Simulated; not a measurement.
# Which band structure is which?

MoSi₂N₄ and MoGe₂N₄ in single layers of one structure, both calculated with the PBE functional. They differ in one element alone, Si and Ge, which stand in one column of the periodic table. Each panel has its zero at its own valence-band top.

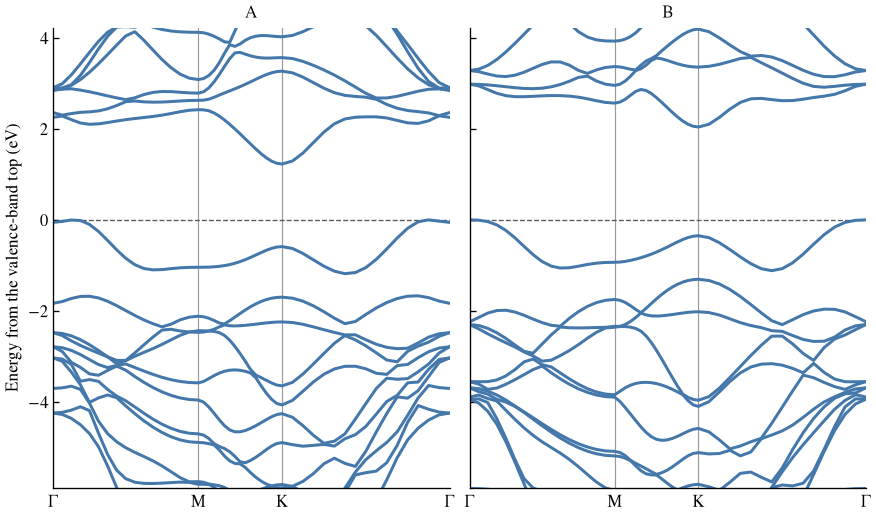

**Which panel shows which compound? The gap falls down the column in these runs.**

A is MoGe₂N₄ and B is MoSi₂N₄.

```
compound  a (Å)  gap on the path (eV)      kind                                     valence top  conduction bottom
 MoSi₂N₄   2.89                  2.04  indirect                                               Γ                  K
 MoGe₂N₄   3.00                  1.23  indirect  between Γ and K (about 12 % of the way from Γ)                  K
```

Both gaps are indirect on this path. Spin–orbit coupling is left out, which matters most for the heaviest of them.

Run times and hardware (SCF, bands and DOS, PBE-D3(BJ), 7 atoms, k-mesh 18×18×1, cutoff 420 eV), on shared hosts:

| formula | hardware | wall time |
| --- | --- | --- |
| Si2MoN4 | 4 threads of Arm Neoverse V2 | 21 s |
| Ge2MoN4 | 2 threads of Arm Neoverse V2 | 28 s |
